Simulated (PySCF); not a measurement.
# Run report: RaF₂, single-point calculation

- system: RaF₂ (Ra(F)2)
- method: RKS BP86, Ra CRENBL with ECP78, F def2-SVP; non-relativistic Hamiltonian with a scalar-relativistic core potential; density fitting (PySCF 2.14.0)

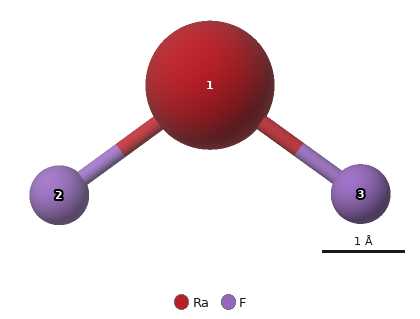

*The input geometry (ball-and-stick view, seen on its broad side; atoms are numbered from 1 in the order of the input). Sticks mark near contacts.*

Bond lengths as drawn: F–Ra 2.30 Å.

**The input**
```python
mol = gto.M(atom='''
Ra    -0.00000    -0.00000    -0.38374
F      1.86030    -0.00000     0.96596
F     -1.86030     0.00000     0.96596''',
    basis={'Ra': 'CRENBL', 'F': 'def2-SVP'},
    ecp={'Ra': 'CRENBL'},
    charge=0, spin=0)
mf = dft.RKS(mol, xc='B88,P86')
mf.grids.atom_grid = (75, 302)  # f atoms: at least (60, 302), unpruned
mf = mf.density_fit()  # Ra AutoAux, F def2-universal-JKFIT
mf.conv_tol = 1e-08; mf.max_cycle = 55
mf.kernel(dm0)
```

The script is an equivalent of the set-up of the self-consistent field. The run itself was carried out by a driver, which started from the orbitals of the step before it where there was one and computed the further properties.

Run on 2 threads of Arm Neoverse V2, 24 GiB of memory available, shared host.

Launch command:
```bash
OMP_NUM_THREADS=2 python <driver script>
```

**Output**
```
init E= -223.78101189786
  HOMO = -0.197154659013137  LUMO = -0.0743082559850947  gap/eV = 3.34282
cycle= 1 E= -223.779588995221  delta_E= 0.00142  |g|= 0.143  |ddm|= 1.55
  HOMO = -0.249457486150398  LUMO = -0.0708271395851447  gap/eV = 4.86078
cycle= 2 E= -223.759703044987  delta_E= 0.0199  |g|= 0.361  |ddm|= 1.67
  HOMO = -0.215383045350308  LUMO = -0.0726627856896265  gap/eV = 3.88362
cycle= 3 E= -223.783918327138  delta_E= -0.0242  |g|= 0.0186  |ddm|=    1
  HOMO = -0.213410764805786  LUMO = -0.0734610564237421  gap/eV = 3.80823
cycle= 4 E= -223.784011021444  delta_E= -9.27e-05  |g|= 0.00119  |ddm|= 0.0915
  HOMO = -0.213316674937491  LUMO = -0.0733494517572346  gap/eV = 3.80870
cycle= 5 E= -223.784011391978  delta_E= -3.71e-07  |g|= 0.000382  |ddm|= 0.0042
  HOMO = -0.213309760276829  LUMO = -0.0733423220169556  gap/eV = 3.80871
cycle= 6 E= -223.784011420333  delta_E= -2.84e-08  |g|= 0.000134  |ddm|= 0.000728
  HOMO = -0.21332664475536  LUMO = -0.0733412004507343  gap/eV = 3.80920
cycle= 7 E= -223.78401142432  delta_E= -3.99e-09  |g|= 7.07e-06  |ddm|= 0.000591
  HOMO = -0.213329190414454  LUMO = -0.0733411041100389  gap/eV = 3.80927
```

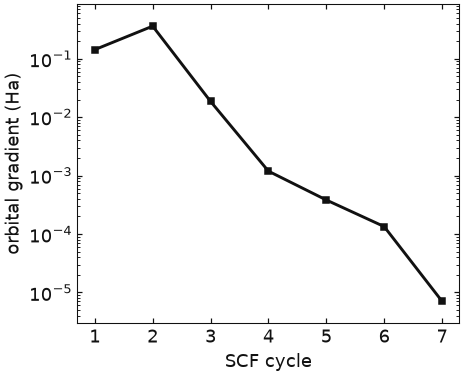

*Convergence of the self-consistent field: orbital gradient against the SCF cycle.*

The residual comes down, with one marked jump up, by a factor of about 2.5, at step 2.

```
Extra cycle  E= -223.784011424266  delta_E= 5.39e-11  |g|= 1.85e-05  |ddm|= 8.02e-05
converged SCF energy = -223.784011424266
```

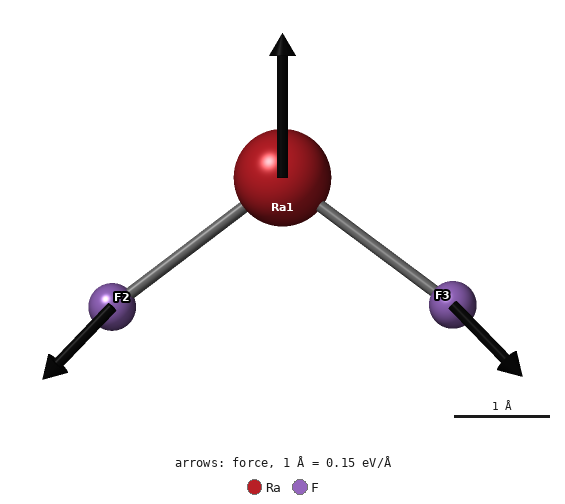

*Forces on the atoms as black arrows (ball-and-stick view, seen at a tilt; atoms are numbered from 1 in the order of the input).*

The largest act on Ra1 (0.23 eV/Å); F2, F3 (0.16 eV/Å). The geometry is not a stationary point of this energy.

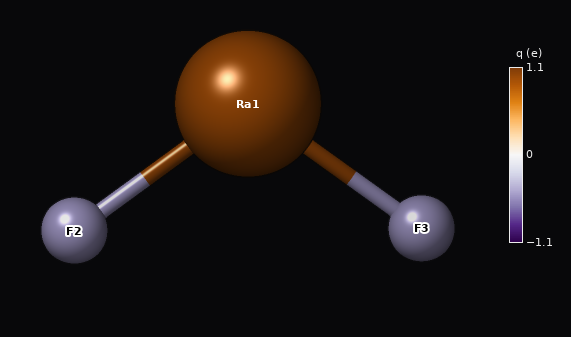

*Mulliken charges, as the colour of each atom (ball-and-stick view, seen on its broad side; atoms are numbered from 1 in the order of the input).*

By element: Ra +1.03 and F −0.52 e.

**Summary**

```tsv
quantity	value
outcome	converged
total energy	−223.784011 hartree
HOMO	−5.80 eV
LUMO	−2.00 eV
largest force (length of the vector)	0.229 eV/Å
dipole moment	7.19 D
wall time	1.2 s (CPU time 2.4 s)
peak memory	0.58 GiB
```
